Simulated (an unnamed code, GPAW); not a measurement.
## Screening of a field by 1T-CdI2 under bismuthene, AA

Wanted: the out-of-plane polarisability of 1T-CdI2 under bismuthene, AA.

Main program and level: GPAW 26.7.0 and the unnamed code; unnamed-code plane waves; layer without images along its normal, relaxation of atoms and in-plane cell, with D3(BJ) dispersion, in the first sound run; inputs show where later runs differ.

## 1. The starting structure

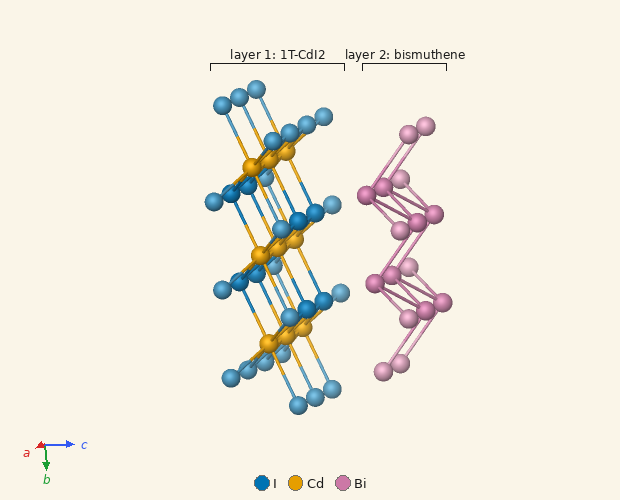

The cell as given, from the side, with the c axis across the page (iodine blue, cadmium orange, bismuth pink). 2×2×1 cells are drawn. Some periodic images of atoms are drawn too.

The cell holds 5 atoms: 2 I, 1 Cd and 2 Bi. Its edges and angles: a = 4.335 Å, b = 4.335 Å, c = 23.313 Å, α = 90.0°, β = 90.0°, γ = 120.0°. Regions: layer 1: 1T-CdI2, 3 atoms (2 I and 1 Cd); layer 2: bismuthene, 2 atoms (2 Bi). Vacuum lies along c.

## 2. Relaxation

The atoms are relaxed first, since the surface dipole, and with it the work function, follows the positions of the outer layers.

input.yaml reads:

```yaml
crystal:
  lattice:
    - [4.335, 0.0, 0.0]
    - [-2.1675, 3.7542201254, 0.0]
    - [0.0, 0.0, 23.3129326565]
  atoms:
    - { symbol: I, position: [0.6666666667, 0.3333333333, 0.3431571702] }
    - { symbol: Cd, position: [0.0, 0.0, 0.3951225898] }
    - { symbol: I, position: [0.3333333333, 0.6666666667, 0.4470880095] }
    - { symbol: Bi, position: [0.6666666667, 0.3333333333, 0.5822061453] }
    - { symbol: Bi, position: [0.3333333333, 0.6666666667, 0.6568428298] }
  periodic: [true, true, false]
kpoints:
  mp_grid: { grid: [9, 9, 1] }
hamiltonian:
  xc: pbe
  dispersion: d3bj
scf:
  occupations: { method: fermi_dirac, width: 0.05 }
relax:
  f_tol: 0.01
  max_steps: 90
  cell: {}
```

On the command line:

```bash
$ dft run input.yaml --threads 4 --pin off --max-ram 8192MiB --backend cpu --events-out ev --progress --plain --runs-dir out
```

Numbers of over 12 decimals in the logs are rounded to 6 here.

The program printed:

```text
Warning: crystal.periodic: the lattice vector that does not repeat stood 0.000° off the slab's normal, 23.313 Å along it as the deck builds it. The run solves the slab on a vector along the normal, 38.426 Å long, with every atom where it was (on the deck's vector they left 16.00 Å outside them, and the widest stretch free of ions among them is 3.15 Å). A fractional position that the run reports is one of the run's ce [...]
crystal.periodic: the lattice vector that does not repeat stood 0.000° off the slab's normal, 23.313 Å along it as the deck builds it. The run solves the slab on a vector along the normal, 38.426 Å long, with every atom where it was (on the deck's vector they left 16.00 Å outside them, and the widest stretch free of ions among them is 3.15 Å). A fractional position that the run reports is one of the run's cell, which [...]
Engine: dft, x86_64-unknown-linux-gnu
Pseudopotentials: kind: paw
Pseudopotential: I, paw, valence charge 17, recommended cutoff 420 eV (normal), I.paw
Pseudopotential: Cd, paw, valence charge 20, recommended cutoff 420 eV (normal), Cd.paw
Pseudopotential: Bi, paw, valence charge 15, recommended cutoff 420 eV (normal), Bi.paw
Functional definition: PBE
  parameter kappa = 0.804
  parameter beta = 0.066725
  exchange = pbe_x(kappa = kappa, mu = beta*pi^2/3)
  correlation = pbe_c(beta = beta)
Crystal: 5 atoms, lattice volume = 625.363 Å³
Basis set: ecut = 420 eV, 12267 PW (Γ), exchange–correlation on 60×60×540 points (8 copies of the dense FFT grid, shifted against one another)
Bands: 51, of which v1, the nominal top of the filled ones, is band 42 counted from 1 (41 counted from 0)
Symmetry: 6 space group operations
Space group: P3m1 (ITA 156), of the structure as read, at distance tolerance 8.6e-5 Å
k-points: 12 of 81 (time reversal used)
Non-local potential: I, projectors of the file, l = 0: 2, l = 1: 2, l = 2: 2, l = 3: 2
Non-local potential: Cd, projectors of the file, l = 0: 3, l = 1: 2, l = 2: 2, l = 3: 1
Non-local potential: Bi, projectors of the file, l = 0: 2, l = 1: 2, l = 2: 2, l = 3: 2
PAW form: soft (Blöchl's): semilocal exchange-correlation on the pseudo side does not see the compensation charge
PAW one-centre angular grid: I, 590 points (default); XC on 64 Gauss nodes
PAW one-centre angular grid: Cd, 590 points (default); XC on 64 Gauss nodes
PAW one-centre angular grid: Bi, 590 points (default); XC on 64 Gauss nodes
Initial density: superposition of atomic densities (neutral atoms: chi_scale 0, normalization atom), corrected by the library's trained network
Initial wavefunctions: pseudopotential atomic-orbital guess
Functional: x = pbe(κ = 0.804, μ = 0.219515), c = pbe(β = 0.066725)
SCF iter   1: F=—  HF=-48075.020027 eV  |F-HF|=—  |Δ(HF+E_count)|=         —  Δρ=1.02e-3  dr2=1.38e-1  ethr=1.77e-3  ⟨swp⟩=18.8  Hψ=4203  notcnv=0  defer=6
preconditioner: auto → Resta (q_TF=auto, 1.952 Å⁻¹)  ε∞=1.7  [insulator: Δε(μ)=0.746 eV  Ē_g=10.494 eV  σ=0.050 eV  W_gap=1.00  n_scr=100 (ndim 8)  ℏωp=8.9 eV  f_vac=0.712  D(μ)=0.00/eV (n_scr^D=0)  ε∞_Penn≈1.7  vacuum switching on, ρ_ref=8.0e-3 e/Å³]
SCF iter   2: F=—  HF=-48075.010925 eV  |F-HF|=—  |Δ(HF+E_count)|=   9.10e-3  Δρ=1.70e-3  dr2=2.70e-1  ethr=1.64e-4  ⟨swp⟩=6.1  Hψ=1322  notcnv=0  defer=38
SCF iter   3: F=—  HF=-48074.993317 eV  |F-HF|=—  |Δ(HF+E_count)|=   1.76e-2  Δρ=8.78e-4  dr2=8.60e-2  ethr=1.64e-4  ⟨swp⟩=4.6  Hψ=936  notcnv=0  defer=35
SCF iter   4: F=—  HF=-48074.986307 eV  |F-HF|=—  |Δ(HF+E_count)|=   7.01e-3  Δρ=3.29e-4  dr2=3.17e-3  ethr=1.02e-4  ⟨swp⟩=2.6  Hψ=722  notcnv=0  defer=33
SCF iter   5: F=—  HF=-48074.986439 eV  |F-HF|=—  |Δ(HF+E_count)|=   1.32e-4  Δρ=1.93e-4  dr2=5.09e-4  ethr=3.78e-6  ⟨swp⟩=3.2  Hψ=962  notcnv=0  defer=33
SCF iter   6: F=—  HF=-48074.986547 eV  |F-HF|=—  |Δ(HF+E_count)|=   1.08e-4  Δρ=1.14e-4  dr2=2.61e-4  ethr=6.06e-7  ⟨swp⟩=3.2  Hψ=1202  notcnv=0  defer=33
SCF iter   7: F=—  HF=-48074.986533 eV  |F-HF|=—  |Δ(HF+E_count)|=   1.46e-5  Δρ=4.06e-5  dr2=4.12e-5  ethr=3.11e-7  ⟨swp⟩=2.6  Hψ=817  notcnv=0  defer=33
SCF iter   8: F=—  HF=-48074.986673 eV  |F-HF|=—  |Δ(HF+E_count)|=   1.40e-4  Δρ=1.41e-5  dr2=6.71e-6  ethr=4.90e-8  ⟨swp⟩=2.9  Hψ=903  notcnv=0  defer=33
SCF iter   9: F=-48074.986672 eV  HF=-48074.986672 eV  |F-HF|=2.21e-8  |Δ(HF+E_count)|=   1.12e-6  Δρ=2.44e-6  dr2=3.81e-8  ethr=1.19e-10  ⟨swp⟩=7.0  Hψ=3566  notcnv=0
SCF 1 converged in 9 iterations: F = -48074.986672 eV  dr2 = 3.81e-8
  greatest PAW one-centre occupation: 1.000 electrons in one spin orbital (limit 2), on the Cd atom at site 1 (counted from 0), in its partial waves of l = 0
relax step   1: F+E_penalty+E_count = -48074.98667164 eV  Δ(F+E_penalty+E_count) = +0.000e0 eV  max|allowed force component| = 3.118e0 eV/Å  Δτ_max = 0.0000 Å  P = +7.282 N/m  Ω = 625.363 Å³  fix = [c, alpha, beta]  reactions: c +0.000 N/m  (9 SCF iters, dr2 threshold 1.00e-7 eV, accepted)
Crystal: 5 atoms, lattice volume = 632.514 Å³
Basis set: ecut = 420 eV, 12471 PW (Γ), exchange–correlation on 60×60×540 points (8 copies of the dense FFT grid, shifted against one another)
Initial density: handed on by an earlier stage of this run
Initial wavefunctions: those handed on with the density
iter 1 solved again at ethr=2.04e-5 eV; its pass at ethr=3.10e-3 eV (dr2=1.71e-2 eV) is discarded
SCF iter   1: F=—  HF=-48075.949001 eV  |F-HF|=—  |Δ(HF+E_count)|=         —  Δρ=1.90e-3  dr2=1.63e-2  ethr=2.04e-5  ⟨swp⟩=6.1  Hψ=4284  notcnv=0  defer=1
preconditioner: auto → Resta (q_TF=auto, 1.949 Å⁻¹)  ε∞=1.7  [insulator: Δε(μ)=0.434 eV  Ē_g=10.418 eV  σ=0.050 eV  W_gap=0.97  n_scr=100 (ndim 8)  ℏωp=8.9 eV  f_vac=0.708  D(μ)=0.03/eV (n_scr^D=0)  ε∞_Penn≈1.7  vacuum switching on, ρ_ref=7.9e-3 e/Å³]
SCF iter   2: F=—  HF=-48075.947953 eV  |F-HF|=—  |Δ(HF+E_count)|=   1.05e-3  Δρ=9.41e-4  dr2=7.11e-3  ethr=1.93e-5  ⟨swp⟩=3.2  Hψ=1073  notcnv=0  defer=6
SCF iter   3: F=—  HF=-48075.949163 eV  |F-HF|=—  |Δ(HF+E_count)|=   1.21e-3  Δρ=5.30e-4  dr2=1.77e-2  ethr=8.46e-6  ⟨swp⟩=4.0  Hψ=1298  notcnv=0  defer=7  recentre
SCF iter   4: F=—  HF=-48075.948340 eV  |F-HF|=—  |Δ(HF+E_count)|=   8.23e-4  Δρ=3.09e-4  dr2=7.43e-3  ethr=8.46e-6  ⟨swp⟩=2.5  Hψ=832  notcnv=0  defer=9
SCF iter   5: F=—  HF=-48075.947739 eV  |F-HF|=—  |Δ(HF+E_count)|=   6.01e-4  Δρ=1.09e-4  dr2=5.40e-5  ethr=8.46e-6  ⟨swp⟩=1.8  Hψ=629  notcnv=0  defer=9
SCF iter   6: F=—  HF=-48075.947956 eV  |F-HF|=—  |Δ(HF+E_count)|=   2.18e-4  Δρ=6.05e-5  dr2=2.88e-5  ethr=6.43e-8  ⟨swp⟩=3.4  Hψ=1292  notcnv=0  defer=11
[...]
SCF iter   3: F=—  HF=-48076.276141 eV  |F-HF|=—  |Δ(HF+E_count)|=   2.05e-4  Δρ=4.57e-4  dr2=4.94e-3  ethr=6.54e-6  ⟨swp⟩=3.3  Hψ=1185  notcnv=0
SCF iter   4: F=—  HF=-48076.275798 eV  |F-HF|=—  |Δ(HF+E_count)|=   3.44e-4  Δρ=1.50e-4  dr2=1.44e-3  ethr=5.88e-6  ⟨swp⟩=2.2  Hψ=763  notcnv=0
SCF iter   5: F=—  HF=-48076.275672 eV  |F-HF|=—  |Δ(HF+E_count)|=   1.26e-4  Δρ=9.75e-5  dr2=1.99e-4  ethr=1.71e-6  ⟨swp⟩=2.0  Hψ=898  notcnv=0  defer=2
SCF iter   6: F=—  HF=-48076.275856 eV  |F-HF|=—  |Δ(HF+E_count)|=   1.84e-4  Δρ=3.56e-5  dr2=1.46e-5  ethr=2.36e-7  ⟨swp⟩=2.2  Hψ=706  notcnv=0  defer=2
SCF iter   7: F=—  HF=-48076.275859 eV  |F-HF|=—  |Δ(HF+E_count)|=   3.11e-6  Δρ=8.07e-6  dr2=5.22e-7  ethr=1.74e-8  ⟨swp⟩=2.5  Hψ=820  notcnv=0  defer=2
SCF iter   8: F=-48076.275859 eV  HF=-48076.275859 eV  |F-HF|=1.14e-8  |Δ(HF+E_count)|=   4.67e-7  Δρ=2.67e-6  dr2=3.78e-8  ethr=5.95e-10  ⟨swp⟩=6.4  Hψ=2484  notcnv=0
SCF 3 converged in 8 iterations: F = -48076.275859 eV  dr2 = 3.78e-8
relax step   3: F+E_penalty+E_count = -48076.27585915 eV  Δ(F+E_penalty+E_count) = -3.279e-1 eV  max|allowed force component| = 5.564e-1 eV/Å  Δτ_max = 0.1939 Å  P = +0.400 N/m  Ω = 628.777 Å³  energy of the carried Pulay correction = -1.831e-4 eV  fix = [c, alpha, beta]  reactions: c +0.000 N/m  (8 SCF iters, dr2 threshold 5.00e-7 eV, accepted)
[...]
relax step   4: F+E_penalty+E_count = -48076.36363618 eV  Δ(F+E_penalty+E_count) = -8.778e-2 eV  max|allowed force component| = 1.224e-1 eV/Å  Δτ_max = 0.2000 Å  P = -0.403 N/m  Ω = 619.917 Å³  energy of the carried Pulay correction = +2.943e-4 eV  fix = [c, alpha, beta]  reactions: c -0.000 N/m  (7 SCF iters, dr2 threshold 5.00e-7 eV, accepted)
[...]
relax step   5: F+E_penalty+E_count = -48076.37861379 eV  Δ(F+E_penalty+E_count) = -1.498e-2 eV  max|allowed force component| = 5.832e-2 eV/Å  Δτ_max = 0.1071 Å  P = -0.254 N/m  Ω = 612.003 Å³  energy of the carried Pulay correction = +7.265e-4 eV  fix = [c, alpha, beta]  reactions: c -0.000 N/m  (8 SCF iters, dr2 threshold 5.00e-7 eV, accepted)
[...]
relax step   6: F+E_penalty+E_count = -48076.38087859 eV  Δ(F+E_penalty+E_count) = -2.265e-3 eV  max|allowed force component| = 2.555e-2 eV/Å  Δτ_max = 0.0480 Å  P = -0.130 N/m  Ω = 607.350 Å³  energy of the carried Pulay correction = +9.832e-4 eV  fix = [c, alpha, beta]  reactions: c -0.000 N/m  (7 SCF iters, dr2 threshold 2.13e-7 eV, accepted)
[...]
relax step   7: F+E_penalty+E_count = -48076.38104174 eV  Δ(F+E_penalty+E_count) = -1.631e-4 eV  max|allowed force component| = 1.828e-2 eV/Å  Δτ_max = 0.0038 Å  P = -0.065 N/m  Ω = 606.729 Å³  energy of the carried Pulay correction = +1.018e-3 eV  fix = [c, alpha, beta]  reactions: c -0.000 N/m  (6 SCF iters, dr2 threshold 4.08e-8 eV, accepted)
[...]
relax step   8: F+E_penalty+E_count = -48076.38113651 eV  Δ(F+E_penalty+E_count) = -9.477e-5 eV  max|allowed force component| = 6.763e-3 eV/Å  Δτ_max = 0.0045 Å  P = -0.028 N/m  Ω = 606.284 Å³  energy of the carried Pulay correction = +1.042e-3 eV  fix = [c, alpha, beta]  reactions: c -0.000 N/m  (6 SCF iters, dr2 threshold 2.09e-8 eV, accepted)
Initial wavefunctions: pseudopotential atomic-orbital guess (no wavefunctions were taken with the density)
iter 1 solved again at ethr=3.62e-7 eV; its pass at ethr=3.10e-3 eV (dr2=3.04e-4 eV) is discarded
SCF iter   1: F=—  HF=-48076.380431 eV  |F-HF|=—  |Δ(HF+E_count)|=         —  Δρ=2.52e-5  dr2=7.01e-7  ethr=3.62e-7  ⟨swp⟩=6.2  Hψ=6407  notcnv=0
preconditioner: auto → LDOS  [insulator: Δε(μ)=0.190 eV  Ē_g=10.160 eV  σ=0.050 eV  W_gap=0.71  n_scr=90 (ndim 8)  ℏωp=9.0 eV  f_vac=0.685  D(μ)=0.38/eV (n_scr^D=4)  ε∞_Penn≈1.8  β→1.0]
SCF iter   2: F=—  HF=-48076.380137 eV  |F-HF|=—  |Δ(HF+E_count)|=   2.93e-4  Δρ=1.20e-5  dr2=6.38e-7  ethr=8.34e-10  ⟨swp⟩=4.2  Hψ=1806  notcnv=0
SCF iter   3: F=—  HF=-48076.380137 eV  |F-HF|=—  |Δ(HF+E_count)|=   1.71e-7  Δρ=4.99e-6  dr2=4.32e-7  ethr=7.59e-10  ⟨swp⟩=2.1  Hψ=1114  notcnv=0
SCF iter   4: F=—  HF=-48076.380137 eV  |F-HF|=—  |Δ(HF+E_count)|=   3.86e-8  Δρ=2.63e-6  dr2=1.55e-7  ethr=5.14e-10  ⟨swp⟩=3.1  Hψ=813  notcnv=0
SCF iter   5: F=—  HF=-48076.380137 eV  |F-HF|=—  |Δ(HF+E_count)|=   1.86e-8  Δρ=9.93e-7  dr2=2.03e-8  ethr=1.85e-10  ⟨swp⟩=1.9  Hψ=804  notcnv=0
SCF iter   6: F=—  HF=-48076.380137 eV  |F-HF|=—  |Δ(HF+E_count)|=   2.52e-9  Δρ=3.11e-7  dr2=1.62e-9  ethr=2.42e-11  ⟨swp⟩=2.2  Hψ=949  notcnv=0
SCF iter   7: F=—  HF=-48076.380137 eV  |F-HF|=—  |Δ(HF+E_count)|=  1.82e-10  Δρ=4.13e-8  dr2=2.13e-11  ethr=1.93e-12  ⟨swp⟩=2.7  Hψ=1117  notcnv=0
SCF iter   8: F=-48076.380137 eV  HF=-48076.380137 eV  |F-HF|=1.60e-10  |Δ(HF+E_count)|=  1.16e-10  Δρ=1.87e-8  dr2=2.04e-12  ethr=1.00e-12  ⟨swp⟩=9.2  Hψ=3486  notcnv=0
SCF 9 converged in 8 iterations: F = -48076.380137 eV  dr2 = 2.04e-12
relax step   9: F+E_penalty+E_count = -48076.38013712 eV  Δ(F+E_penalty+E_count) = +9.994e-4 eV  max|allowed force component| = 6.733e-3 eV/Å  Δτ_max = 0.0000 Å  P = -0.029 N/m  Ω = 606.284 Å³  fix = [c, alpha, beta]  reactions: c -0.000 N/m  stress off target by 2.85e-2 N/m on what of the cell is left free  SCF on the basis re-selected at this cell (its energy is not comparable with the rows above)  (8 SCF iters)
basis re-selected at this cell: Δ(F+E_penalty+E_count) = +9.994e-4 eV, ΔP = -0.001 N/m vs the last step (what re-selecting the basis moved, of the pressure what is left beyond the Pulay correction that the steps carried, after the strain that the cell walked since its last selection, with what the two solves' SCF thresholds leave and, on support functions, any second-order correction that the steps lacked; it is no m [...]
SCF converged after 8 iterations
Free energy (F): -48076.380137 eV
Harris-Foulkes:  -48076.380137 eV  (|F-HF|=1.60e-10)
Internal energy: -48076.376744 eV  (E = F + TS)
E sigma→0 (E₀):  -48076.378440 eV
Entropy (-TS):   -0.003393 eV (-0.679 meV/atom)
Fermi energy:    -3.995103 eV
--- Per-component energies (eV) ---
  E_band       = -2555.931312
  E_kinetic    = 1486.750671
  E_local      = -258017.979463  (includes V_loc(G=0)·N_el)
  E_nonlocal   = 970.959616
  E_hartree    = 127857.819251
  E_xc         = -733.666520
  E_vxc        = -764.914665  (∫ρ·V_xc dr)
  E_paw        = -35042.890555  (= ΣΔE_a)
  E_vpaw       = -1946.385113  (= ΣTr[D̂ρ^β])
  E_aug_tail   = -0.000868  (compensation charges beyond the density's cutoff)
  E_ewald      = 115404.126344
  E_disp       = -1.495219  (pairwise vdW)
  E_smearing   = -0.003393  (= −TS)
  E_closure    = -0.000000  (closes the sum)
  Σ components = -48076.380137   (vs F -48076.380137, Δ=0.00e0)
--- Forces (eV/Å), atoms counted from 1 ---
  atom   1  I      0.00000000    -0.00000000    -0.00154071
  atom   2  Cd     0.00000000     0.00000000     0.00673342
  atom   3  I      0.00000000     0.00000000    -0.00359892
  atom   4  Bi     0.00000000     0.00000000     0.00224407
  atom   5  Bi     0.00000000    -0.00000000    -0.00383809
  max |Σ_I F_I| component: 2.34e-7 eV/Å
--- 2D stress c σ (N/m, compression-positive) ---
       -0.028521      -0.000000      -0.000000
       -0.000000      -0.028521      -0.000000
       -0.000000      -0.000000      -0.000000
  P = ½ c Tr σ = -0.0285 N/m
--- Relaxed structure (8 steps of the walk, 8 accepted, 1 SCFs on fresh bases) ---
  F+E_penalty+E_count = -48076.38013712 eV   max|allowed force component| = 6.733e-3 eV/Å   (the final SCF, on the basis selected at the relaxed cell)
  cell:  # Å, volume = 606.2845 Å³
    - [4.268360, -2.4661620389377114e-18, 0]
    - [-2.134180, 3.696509, 0]
    - [0, 0, 38.425865]
  atoms:
    - { symbol: I, position: [0.666667, 0.333333, 0.189192] }
    - { symbol: Cd, position: [-5.649643069993004e-18, 0, 0.233980] }
    - { symbol: I, position: [0.333333, 0.666667, 0.279149] }
    - { symbol: Bi, position: [0.666667, 0.333333, 0.361460] }
    - { symbol: Bi, position: [0.333333, 0.666667, 0.407110] }
```

It took 59 s on 4 threads of Intel Xeon Platinum 8488C (Sapphire Rapids), shared host; peak memory 1.3 GiB.

Step by step:

| step | energy less that of the first step (eV) | largest force component (eV/Å) | volume (Å³) |
| --- | --- | --- | --- |
| 1 | 0.0000 | 3.1184 | 625.36 |
| 2 | -0.9613 | 1.5296 | 632.51 |
| 3 | -1.2892 | 0.5564 | 628.78 |
| 4 | -1.3770 | 0.1224 | 619.92 |
| 5 | -1.3919 | 0.0583 | 612.00 |
| 6 | -1.3942 | 0.0256 | 607.35 |
| 7 | -1.3944 | 0.0183 | 606.73 |
| 8 | -1.3945 | 0.0068 | 606.28 |
| 9* | -1.3935 | 0.0067 | 606.28 |

Relaxation steps marked * repeat the geometry before them on a plane-wave basis chosen anew for their cell, so energy and pressure can jump there.

The run keeps the 6 symmetry operations that it works with, so distortions that break them were not tested.

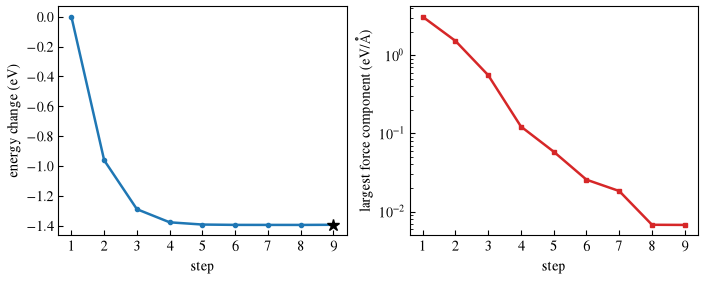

Energy and largest force along the relaxation. Stars mark steps on a basis chosen anew.

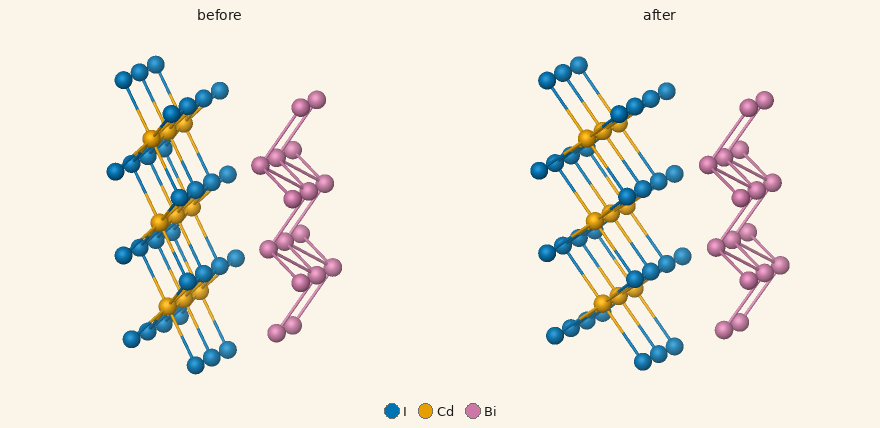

The structure before and after the relaxation, drawn at the same scale.

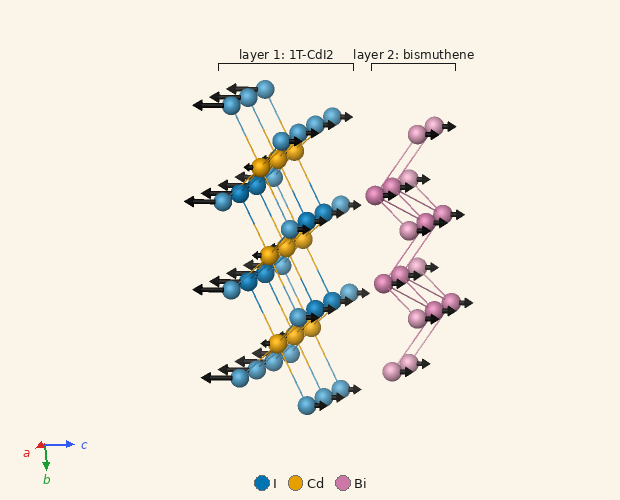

Displacements in the relaxation, exaggerated, measured against the changing cell; the longest in the cell stands for 0.73 Å. 2×2×1 cells are drawn. Some periodic images of atoms are drawn too.

| cell as run | before | after | change |
| --- | --- | --- | --- |
| a (Å) | 4.335 | 4.268 | -1.5 % |
| b (Å) | 4.335 | 4.268 | -1.5 % |

The atoms that moved most (Å, along periodic axes as changes of fractional coordinates times the final cell, across vacuum about the mean position):

| atom | dx | dy | dz | length |
| --- | --- | --- | --- | --- |
| I1 | 0.000 | 0.000 | -0.730 | 0.730 |
| Bi5 | 0.000 | 0.000 | 0.331 | 0.331 |
| Bi4 | 0.000 | 0.000 | 0.316 | 0.316 |
| I3 | 0.000 | 0.000 | 0.304 | 0.304 |
| Cd2 | 0.000 | 0.000 | -0.221 | 0.221 |

The relaxed structure:

```xyz
5
Lattice="4.2684 0.0000 0.0000 -2.1342 3.6965 0.0000 0.0000 0.0000 38.4259" Properties=species:S:1:pos:R:3
I     2.1342    1.2322    7.2699
Cd    0.0000    0.0000    8.9909
I     0.0000    2.4643   10.7266
Bi    2.1342    1.2322   13.8894
Bi    0.0000    2.4643   15.6436
```

Numbers from this step:

| Property | Result |
| --- | --- |
| free energy | -48076.3801 eV |
| smearing term TS | 0.003393 eV |
| gap by band count | 0.1904 eV |
| symmetry operations | 6 |

The relaxation lowered the energy of the cell by 1.39 eV.

(Part 1 of 3 ends here.)

[Logs are printed without paths, hosts, clocks, repeated set-up lines and the standing remarks that a program may print on its own settings, such as how far it seeks lower states.]

[Hosts, paths, dates, database ids (printed as entryN), source tags and the programs' standing remarks are cut or masked in the printed files.]
